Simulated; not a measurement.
# SiH$_{5}$S$_{2}$ (charge +1): geometry relaxation

- system: SiH$_{5}$S$_{2}$, charge +1
- method: RKS B3LYP-D4/def2-SVPD

It belongs to a series of runs on one base structure; here: end point B relaxed. Figures and captions count atoms from 1; the log counts them from 0 in places.

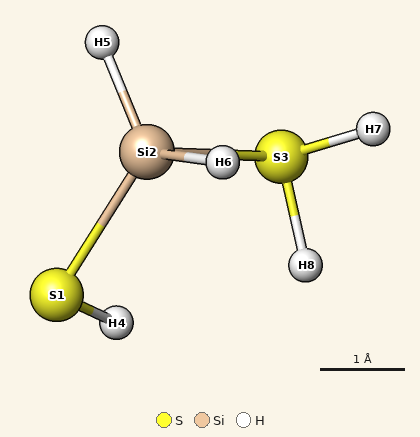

Fig. 1: The structure as given in the input (ball-and-stick view, seen at a tilt; atoms are numbered from 1 in the order of the input). Bond lengths as drawn: H–S 1.33 to 1.34 Å, H–Si 1.45 Å and S–Si 2.11 to 2.39 Å.

Key numbers

| quantity | value |
| --- | --- |
| outcome | converged |
| total energy | −29616.0936 eV |
| mean-field energy | −29615.8230 eV |
| largest force (length of the vector) at the end | 0.010 eV/Å |
| hardware | 2 threads of Intel Xeon @ 2.50GHz (Skylake/Cascade Lake), 16 GiB of memory available, shared host |
| wall time | 42 s (CPU time 81 s) |
| peak memory | 0.28 GiB |

The input
```yaml
crystal:
  periodic: [false, false, false]
  atoms:
    - { symbol: S, position_ang: [-1.89693, -0.11615, -0.63586] }
    - { symbol: Si, position_ang: [0.04043, 0.68349, -0.38167] }
    - { symbol: S, position_ang: [-0.47218, 2.93023, -1.01079] }
    - { symbol: H, position_ang: [-2.50963, 0.98984, -1.04096] }
    - { symbol: H, position_ang: [0.52825, 0.97128, 0.95323] }
    - { symbol: H, position_ang: [1.02621, 0.39597, -1.41201] }
    - { symbol: H, position_ang: [0.61093, 3.23077, -1.73398] }
    - { symbol: H, position_ang: [-1.22385, 2.69279, -2.09024] }
total_charge: 1
basis:
  gaussian: { orbitals: def2-SVPD }
hamiltonian:
  xc: b3lyp
  dispersion: d4
relax:
  f_tol: 0.015
  max_steps: 40
output:
  orbitals: {}
```

Launched with:
```bash
dft run input.yaml --threads 2 --pin off --max-ram 3072MiB --backend cpu --events-out ev --progress --plain --runs-dir out
```

What the program printed
```
The last accepted step is kept in [file] (removed where the run ends without a failure and the disk answers)
Engine: dft, x86_64-unknown-linux-gnu
Functional definition: B3LYP
  parameter a0 = 0.2
  parameter ax = 0.72
  parameter ac = 0.81
  exchange = (1 - a0 - ax)*slater_x + ax*b88_x + a0*exact_x
  correlation = (1 - ac)*vwn_rpa_c + ac*lyp_c
1170 factors; integrals over basis functions are off by at most 3.8e-4 eV
mean field evaluation 1: about -29613.1776 eV, gradient 2.7e1 eV
mean field evaluation 2: about -29613.4194 eV, gradient 2.6e1 eV
mean field evaluation 4: about -29615.3305 eV, gradient 1.2e0 eV
mean field evaluation 8: about -29615.3375 eV, gradient 7.9e-3 eV
mean field -29615.33752848 eV, -1088.3435801750 hartree, gradient 2.3e-5 eV, S^2 0.000000; 0 other end points of the search recorded, 0 dependent functions left out
the calculation of the forces begins
reference -29615.33783526 eV, -1088.3435914489 hartree; 25, 25 occupied and 93, 93 virtual orbitals, 1170 factors
relax step   1: F+E_penalty+E_count = -29615.62127663 eV  Δ(F+E_penalty+E_count) = +0.000e0 eV  max|allowed force component| = 1.231e0 eV/Å  Δτ_max = 0.0000 Å  (25 SCF iters, accepted)
these checks for a lower state are left out or cut short: starts, cluster_reference, orbital_swaps, neighbouring_geometries, increment
1170 factors; integrals over basis functions are off by at most 4.6e-4 eV
mean field evaluation 16: about -29615.3851 eV, gradient 5.1e-1 eV
mean field -29615.38984439 eV, -1088.3455027491 hartree, gradient 1.9e-5 eV, S^2 0.000000; 0 other end points of the search recorded, 0 dependent functions left out
[... from here on the field's lines of each further geometry are left out, up to the last ...]
relax step   2: F+E_penalty+E_count = -29615.66276493 eV  Δ(F+E_penalty+E_count) = -4.149e-2 eV  max|allowed force component| = 7.682e-1 eV/Å  Δτ_max = 0.1927 Å  (30 SCF iters, accepted)
relax step   3: F+E_penalty+E_count = -29615.76272914 eV  Δ(F+E_penalty+E_count) = -9.996e-2 eV  max|allowed force component| = 3.831e-1 eV/Å  Δτ_max = 0.1664 Å  (27 SCF iters, accepted)
relax step   4: F+E_penalty+E_count = -29615.78016520 eV  Δ(F+E_penalty+E_count) = -1.744e-2 eV  max|allowed force component| = 2.499e-1 eV/Å  Δτ_max = 0.0383 Å  (24 SCF iters, accepted)
relax step   5: F+E_penalty+E_count = -29615.81206083 eV  Δ(F+E_penalty+E_count) = -3.190e-2 eV  max|allowed force component| = 7.357e-1 eV/Å  Δτ_max = 0.1967 Å  (28 SCF iters, accepted)
relax step   6: F+E_penalty+E_count = -29615.85808626 eV  Δ(F+E_penalty+E_count) = -4.603e-2 eV  max|allowed force component| = 8.054e-1 eV/Å  Δτ_max = 0.1376 Å  (28 SCF iters, accepted)
relax step   7: F+E_penalty+E_count = -29615.95540160 eV  Δ(F+E_penalty+E_count) = -9.732e-2 eV  max|allowed force component| = 5.286e-1 eV/Å  Δτ_max = 0.2000 Å  (27 SCF iters, accepted)
relax step   8: F+E_penalty+E_count = -29616.02361916 eV  Δ(F+E_penalty+E_count) = -6.822e-2 eV  max|allowed force component| = 3.751e-1 eV/Å  Δτ_max = 0.2000 Å  (27 SCF iters, accepted)
relax step   9: F+E_penalty+E_count = -29616.06415679 eV  Δ(F+E_penalty+E_count) = -4.054e-2 eV  max|allowed force component| = 3.249e-1 eV/Å  Δτ_max = 0.2000 Å  (27 SCF iters, accepted)
relax step  10: F+E_penalty+E_count = -29616.07565760 eV  Δ(F+E_penalty+E_count) = -1.150e-2 eV  max|allowed force component| = 3.055e-1 eV/Å  Δτ_max = 0.2000 Å  (27 SCF iters, accepted)
relax step  11: F+E_penalty+E_count = -29616.09044286 eV  Δ(F+E_penalty+E_count) = -1.479e-2 eV  max|allowed force component| = 1.238e-1 eV/Å  Δτ_max = 0.1010 Å  (27 SCF iters, accepted)
relax step  12: F+E_penalty+E_count = -29616.09260996 eV  Δ(F+E_penalty+E_count) = -2.167e-3 eV  max|allowed force component| = 5.103e-2 eV/Å  Δτ_max = 0.0261 Å  (24 SCF iters, accepted)
relax step  13: F+E_penalty+E_count = -29616.09313705 eV  Δ(F+E_penalty+E_count) = -5.271e-4 eV  max|allowed force component| = 1.964e-2 eV/Å  Δτ_max = 0.0214 Å  (23 SCF iters, accepted)
the calculation of the forces begins
reference -29615.82295630 eV, -1088.3614193183 hartree; 25, 25 occupied and 93, 93 virtual orbitals, 1170 factors
relax step  14: F+E_penalty+E_count = -29616.09323752 eV  Δ(F+E_penalty+E_count) = -1.005e-4 eV  max|allowed force component| = 7.318e-3 eV/Å  Δτ_max = 0.0116 Å  (24 SCF iters, accepted)
1170 factors; integrals over basis functions are off by at most 5.4e-4 eV
mean field evaluation 96: about -29615.8205 eV, gradient 1.5e-2 eV
```

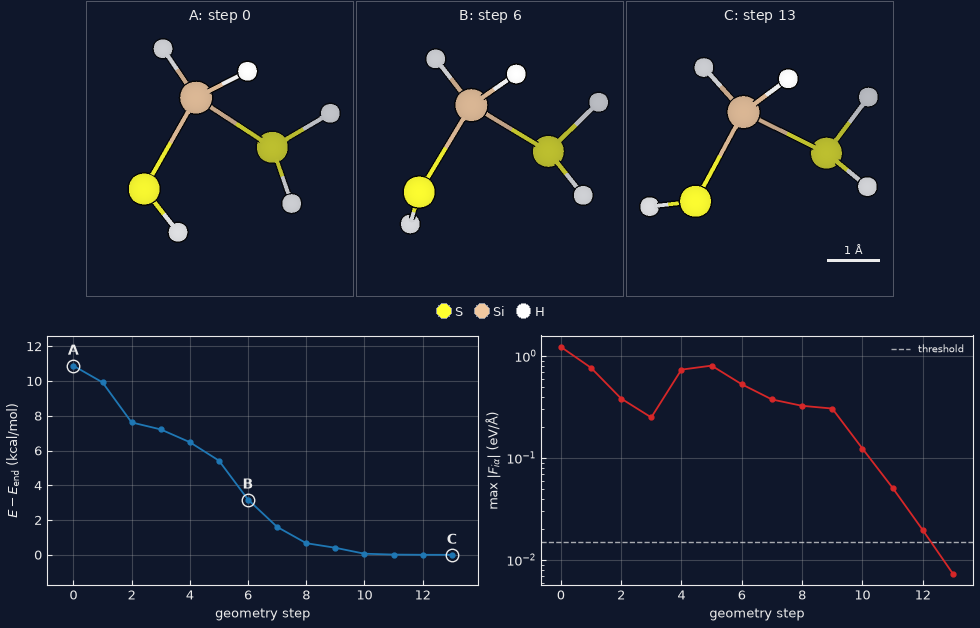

Fig. 2: Frames of the relaxation (ball-and-stick view, seen at a tilt) above the curves, on which the letters mark them (the first geometry is step 0 here and step 1 in the log).

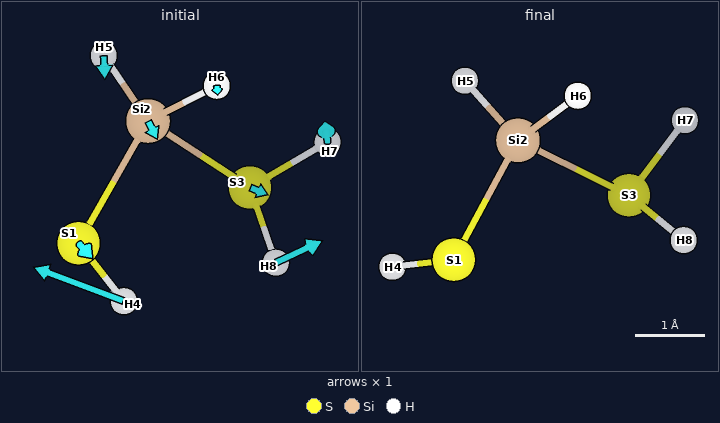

Fig. 3: Before (left) and after (right) the relaxation, at one scale (ball-and-stick view, seen at a tilt). The teal arrows give the displacements, at true length. The largest move after the best rigid fit is that of H4, 1.42 Å. Largest moves by element: H 1.42 Å, S 0.38 Å, Si 0.32 Å. Among the contacts that change: S1–H4 1.328 → 1.358 Å, Si2–H5 1.450 → 1.476 Å, S3–H7 1.337 → 1.362 Å, Si2–H6 1.455 → 1.475 Å. Among the angles that change: S1–Si2–S3 97.3° → 105.0°, S1–Si2–H6 117.5° → 112.4°, Si2–S1–H4 98.3° → 95.0°. The energy falls by 10.9 kcal/mol in 13 geometry steps. Largest force component: 1.2 eV/Å at the start, 0.0073 eV/Å at the end. (Atoms are counted from 1 in the order of the input.)

```
mean field -29615.82264092 eV, -1088.3614077282 hartree, gradient 2.5e-5 eV, S^2 0.000000; 1 other end points of the search recorded, 0 dependent functions left out
the calculation of the forces begins
reference -29615.82295630 eV, -1088.3614193183 hartree; 25, 25 occupied and 93, 93 virtual orbitals, 1170 factors
Total energy: -29616.09355290 eV, -1088.3713635599 hartree
Atom 0 at    -2.003826    -0.125480    -0.985845 Å, force    -0.005128    -0.000433     0.004295 eV/Å
Atom 1 at    -0.167240     0.817297    -0.571492 Å, force     0.000356     0.007318     0.000448 eV/Å
Atom 2 at    -0.456238     3.077832    -1.297127 Å, force    -0.005679    -0.007208     0.002934 eV/Å
Atom 3 at    -2.605110     0.279098     0.162776 Å, force     0.002613    -0.001120    -0.003687 eV/Å
Atom 4 at     0.169540     1.097132     0.838152 Å, force     0.000493     0.000032    -0.000053 eV/Å
Atom 5 at     0.912728     0.361623    -1.466476 Å, force     0.001544    -0.000800    -0.001627 eV/Å
Atom 6 at     0.846663     3.459454    -1.408787 Å, force     0.006395     0.001335     0.002693 eV/Å
Atom 7 at    -0.593287     2.811263    -2.623482 Å, force    -0.000593     0.000876    -0.005003 eV/Å
Dipole moment:     0.485824     0.567299    -0.055847 e Å
```

Trajectory as extended XYZ (Å, eV, eV/Å), 14 frames, from step=1 to step=14
```
8
Properties=species:S:1:pos:R:3:forces:R:3 step=1 energy=-29615.62128
S    -1.8969   -0.1162   -0.6359   -0.1133  -1.2313   0.3275
Si    0.0404    0.6835   -0.3817   -0.5058   0.9114  -0.6175
S    -0.4722    2.9302   -1.0108   -0.0001   0.1502   0.9094
H    -2.5096    0.9898   -1.0410   -0.2498   0.5757  -0.1470
H     0.5282    0.9713    0.9532    0.2100  -0.0761   0.5151
H     1.0262    0.3960   -1.4120    0.3759  -0.3198  -0.1806
H     0.6109    3.2308   -1.7340    0.5651   0.1844  -0.3070
H    -1.2239    2.6928   -2.0902   -0.2819  -0.1946  -0.4999
8
Properties=species:S:1:pos:R:3:forces:R:3 step=2 energy=-29615.66277
S    -1.9170   -0.2541   -0.6108    0.4029   0.3559  -0.1096
Si   -0.0411    0.7948   -0.4667    0.1974  -0.4226   0.3923
S    -0.4285    3.0917   -1.0172   -0.5615  -0.7682  -0.2325
H    -2.5889    0.8764   -0.9069   -0.3296   0.0589   0.0211
H     0.4726    0.9494    0.9088    0.0106   0.1052   0.0186
H     0.9954    0.3345   -1.4234   -0.0876   0.2082  -0.0722
H     0.6989    3.3678   -1.7102    0.2974  -0.0385  -0.1049
H    -1.0883    2.6177   -2.1259    0.0705   0.5012   0.0871
8
Properties=species:S:1:pos:R:3:forces:R:3 step=3 energy=-29615.76273
S    -1.8972   -0.2388   -0.6147    0.1535   0.0213  -0.0775
Si   -0.0094    0.7657   -0.4384   -0.1979   0.0075  -0.0647
S    -0.4487    3.0328   -1.0403   -0.2714  -0.3308  -0.3233
H    -2.6621    0.8475   -0.8824    0.0389   0.0338   0.0895
H     0.5001    0.9555    0.9352    0.0055   0.0993  -0.0036
H     1.0248    0.3662   -1.4220   -0.0707   0.0277   0.0184
H     0.7233    3.2946   -1.6779    0.0641   0.0223  -0.0219
H    -1.1275    2.7548   -2.2117    0.2779   0.1190   0.3831
8
Properties=species:S:1:pos:R:3:forces:R:3 step=4 energy=-29615.78017
S    -1.8935   -0.2489   -0.6346    0.0499  -0.0045  -0.1075
Si   -0.0178    0.7557   -0.4448   -0.0731   0.0858  -0.0192
S    -0.4527    3.0078   -1.0410   -0.2067  -0.1316  -0.2499
H    -2.6508    0.8558   -0.8468    0.0139  -0.0013   0.1176
H     0.4870    0.9897    0.9246    0.0103   0.0245  -0.0104
H     1.0153    0.3734   -1.4319   -0.0207  -0.0413   0.0256
H     0.7273    3.2898   -1.6575    0.0396   0.0031   0.0043
H    -1.1115    2.7549   -2.2203    0.1867   0.0652   0.2396
8
Properties=species:S:1:pos:R:3:forces:R:3 step=5 energy=-29615.81206
S    -1.8753   -0.2920   -0.7224   -0.5348   0.6816  -0.1547
Si   -0.0436    0.7471   -0.4825    0.1781   0.0690   0.2376
S    -0.4781    2.9640   -1.0666    0.1258   0.3095  -0.2386
H    -2.6670    0.8511   -0.6509    0.4045  -0.7357   0.1533
H     0.4369    1.0728    0.8852   -0.0306  -0.1163  -0.1009
H     1.0049    0.3707   -1.4480    0.0499  -0.1235   0.0155
H     0.7546    3.2948   -1.5718   -0.2119  -0.0551   0.1270
H    -1.0293    2.7696   -2.2953    0.0192  -0.0295  -0.0394
8
Properties=species:S:1:pos:R:3:forces:R:3 step=6 energy=-29615.85809
S    -1.8773   -0.2949   -0.7655   -0.5572   0.7927  -0.0668
Si   -0.0528    0.7520   -0.5014    0.1164   0.0132   0.2452
S    -0.4924    2.9720   -1.0999    0.1742   0.2658  -0.2388
H    -2.6923    0.8143   -0.5208    0.5048  -0.8054   0.0523
H     0.4134    1.0713    0.8714   -0.0435  -0.0632  -0.0880
H     1.0058    0.3555   -1.4478    0.0250  -0.1017  -0.0046
H     0.7618    3.3345   -1.5268   -0.2322  -0.0665   0.1236
H    -0.9628    2.7736   -2.3615    0.0126  -0.0349  -0.0229
8
Properties=species:S:1:pos:R:3:forces:R:3 step=7 energy=-29615.95540
S    -1.8806   -0.2603   -0.8642   -0.1827   0.5286   0.0477
Si   -0.0549    0.7645   -0.5080   -0.2014  -0.1313  -0.0342
S    -0.4938    2.9935   -1.1394    0.0786   0.1307  -0.1942
H    -2.6799    0.7308   -0.3395    0.2379  -0.4519   0.0229
H     0.3551    1.0825    0.8742    0.0343  -0.0346   0.0189
H     0.9797    0.3116   -1.4562    0.0932  -0.0024   0.0691
H     0.7649    3.3866   -1.4960   -0.0696  -0.0117   0.0636
H    -0.8873    2.7691   -2.4232    0.0098  -0.0274   0.0062
8
Properties=species:S:1:pos:R:3:forces:R:3 step=8 energy=-29616.02362
S    -1.9105   -0.2121   -0.9332   -0.1802   0.3677   0.1322
Si   -0.0773    0.7617   -0.5287   -0.0743   0.0520  -0.0472
S    -0.4946    3.0228   -1.1929    0.0536  -0.0747  -0.0462
H    -2.6677    0.6394   -0.1620    0.2382  -0.3751  -0.1023
H     0.2988    1.0520    0.8699   -0.0121   0.0136  -0.0011
H     1.0011    0.3205   -1.4404   -0.0606   0.0029   0.0546
H     0.7770    3.4229   -1.4751   -0.0175   0.0148  -0.0108
H    -0.8235    2.7710   -2.4899    0.0530  -0.0012   0.0209
8
Properties=species:S:1:pos:R:3:forces:R:3 step=9 energy=-29616.06416
S    -1.9456   -0.1696   -0.9846   -0.1190   0.3249   0.2693
Si   -0.1164    0.7930   -0.5508    0.0647  -0.1772  -0.0112
S    -0.4744    3.0287   -1.2259   -0.0869   0.0970  -0.1281
H    -2.6412    0.5069   -0.0146    0.1220  -0.2660  -0.1841
H     0.2552    1.0679    0.8494   -0.0472  -0.0019   0.0548
H     0.9574    0.3182   -1.4433    0.0119   0.0277  -0.0192
H     0.7921    3.4790   -1.4474    0.0339  -0.0503   0.0141
H    -0.7239    2.7541   -2.5351    0.0205   0.0458   0.0044
8
Properties=species:S:1:pos:R:3:forces:R:3 step=10 energy=-29616.07566
S    -1.9800   -0.1050   -0.9771   -0.2820  -0.2191  -0.0866
Si   -0.1294    0.7870   -0.5676   -0.0006   0.3055   0.1319
S    -0.4807    3.0508   -1.2910    0.1180  -0.0174   0.1005
H    -2.6300    0.3648    0.1257    0.1759  -0.0318  -0.0683
H     0.1778    1.0631    0.8534    0.0690   0.0112  -0.0887
H     0.9659    0.3757   -1.4707   -0.0859  -0.0727   0.0490
H     0.8198    3.4416   -1.4068   -0.0377   0.0571  -0.0485
H    -0.6402    2.8002   -2.6182    0.0433  -0.0330   0.0107
8
Properties=species:S:1:pos:R:3:forces:R:3 step=11 energy=-29616.09044
S    -2.0055   -0.1076   -1.0059    0.1238   0.0515   0.0703
Si   -0.1608    0.8240   -0.5568   -0.1227  -0.0667  -0.0740
S    -0.4501    3.0821   -1.2918   -0.0028  -0.0185   0.0381
H    -2.6187    0.2665    0.1460   -0.0067   0.0155   0.0088
H     0.1946    1.0939    0.8501   -0.0536   0.0063   0.0116
H     0.9111    0.3522   -1.4495    0.0430   0.0154  -0.0389
H     0.8501    3.4632   -1.4323    0.0102  -0.0008  -0.0044
H    -0.6174    2.8040   -2.6120    0.0088  -0.0027  -0.0115
8
Properties=species:S:1:pos:R:3:forces:R:3 step=12 energy=-29616.09261
S    -2.0054   -0.1124   -0.9955   -0.0238  -0.0057   0.0357
Si   -0.1640    0.8141   -0.5678    0.0218   0.0510   0.0132
S    -0.4520    3.0775   -1.2926   -0.0100  -0.0173  -0.0075
H    -2.6058    0.2803    0.1593    0.0178  -0.0079  -0.0327
H     0.1695    1.0895    0.8444   -0.0046  -0.0131  -0.0154
H     0.9170    0.3632   -1.4641   -0.0020  -0.0093   0.0041
H     0.8465    3.4709   -1.4217   -0.0037  -0.0212   0.0036
H    -0.6026    2.7952   -2.6144    0.0045   0.0235  -0.0010
8
Properties=species:S:1:pos:R:3:forces:R:3 step=13 energy=-29616.09314
S    -2.0006   -0.1299   -0.9841    0.0076  -0.0012  -0.0187
Si   -0.1654    0.8156   -0.5696   -0.0073   0.0139  -0.0102
S    -0.4565    3.0775   -1.2950    0.0137  -0.0062   0.0038
H    -2.6082    0.2875    0.1554   -0.0066   0.0020   0.0196
H     0.1720    1.0948    0.8397    0.0018   0.0042   0.0056
H     0.9142    0.3625   -1.4660    0.0045  -0.0064  -0.0019
H     0.8470    3.4588   -1.4117   -0.0155  -0.0056   0.0039
H    -0.5994    2.8114   -2.6210    0.0018  -0.0007  -0.0021
8
Properties=species:S:1:pos:R:3:forces:R:3 step=14 energy=-29616.09324
S    -2.0038   -0.1255   -0.9858   -0.0051  -0.0004   0.0043
Si   -0.1672    0.8173   -0.5715    0.0004   0.0073   0.0004
S    -0.4562    3.0778   -1.2971   -0.0057  -0.0072   0.0029
H    -2.6051    0.2791    0.1628    0.0026  -0.0011  -0.0037
H     0.1695    1.0971    0.8382    0.0005   0.0000  -0.0001
H     0.9127    0.3616   -1.4665    0.0015  -0.0008  -0.0016
H     0.8467    3.4595   -1.4088    0.0064   0.0013   0.0027
H    -0.5933    2.8113   -2.6235   -0.0006   0.0009  -0.0050
```

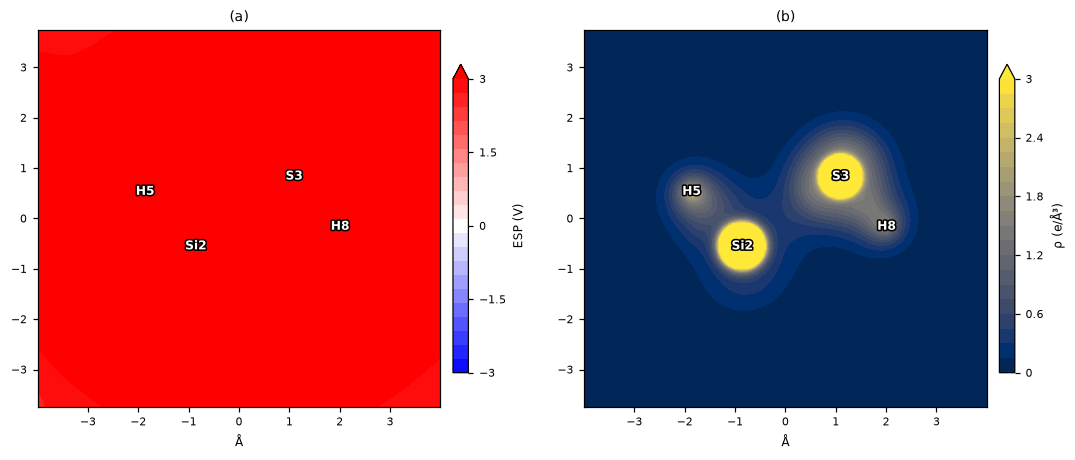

Fig. 4: (a) electrostatic potential; (b) electron density on the plane of atoms S3, Si2 and H5. The section cuts through Si, S and H sites. S–H (1.36 Å): ρ is about 1.5 e/Å³ halfway. Si–S (2.39 Å): ρ is about 0.52 e/Å³ halfway, with its minimum of 0.41 e/Å³ about 0.9 Å from Si. The potential has no marked negative region in this plane.

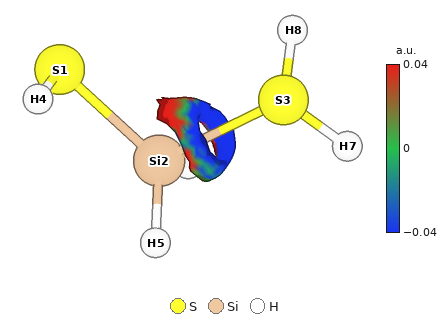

Fig. 5: Non-covalent interaction (NCI) plot: the surface where the reduced density gradient is 0.4, for densities under 0.05 a.u., coloured by sign(λ₂)ρ; seen at a tilt.
